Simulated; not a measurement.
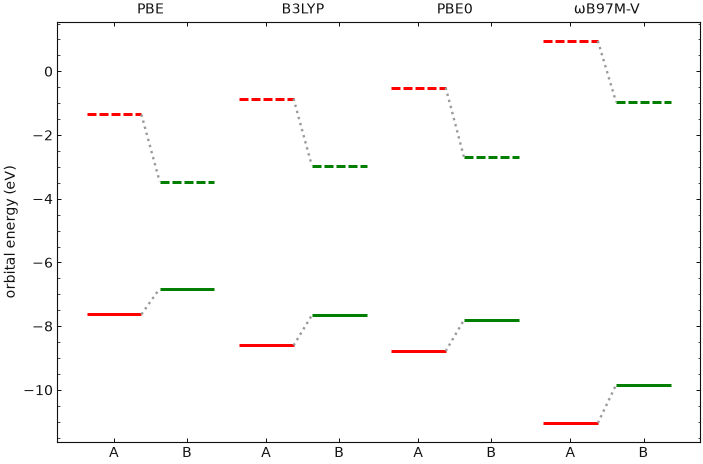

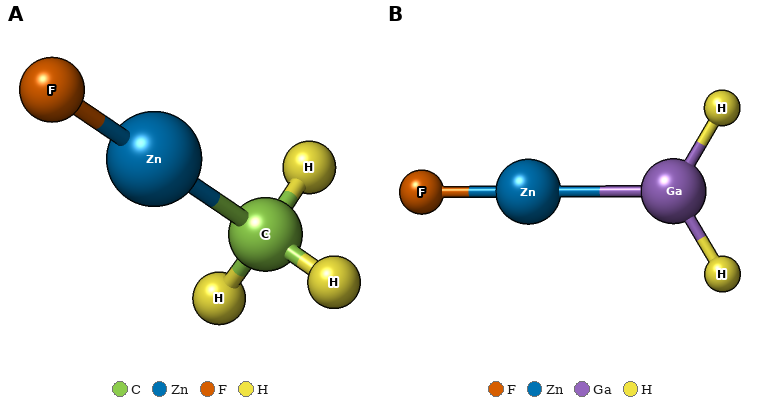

One change: A, CH₃FZn (SMILES [CH3][Zn][F]), becomes B, ZnGaH₂F (SMILES [F][Zn][GaH2]). CH₃ on Zn is replaced by GaH₂. HOMO (solid) and LUMO (dashed) computed in def2-TZVPP at PBE0-D4/def2-TZVP geometries, both minima by their frequencies, gas phase. Empty levels above zero depend strongly on the basis.

Q: What does the change do to HOMO and LUMO?

A: PBE: the HOMO rises by 0.81 eV, the LUMO falls by 2.11 eV, and the separation goes from 6.27 to 3.36 eV. B3LYP: the HOMO rises by 0.95 eV, the LUMO falls by 2.10 eV, and the separation goes from 7.75 to 4.70 eV. PBE0: the HOMO rises by 0.98 eV, the LUMO falls by 2.19 eV, and the separation goes from 8.27 to 5.11 eV. ωB97M-V: the HOMO rises by 1.20 eV, the LUMO falls by 1.92 eV, and the separation goes from 12.00 to 8.87 eV.

Q: Do the functionals agree on the effect?

A: They agree on the direction for both levels; the HOMO shift lies between 0.81 and 1.20 eV and the LUMO shift between −2.19 and −1.92 eV, while the separations themselves differ by up to 5.7 eV between functionals.
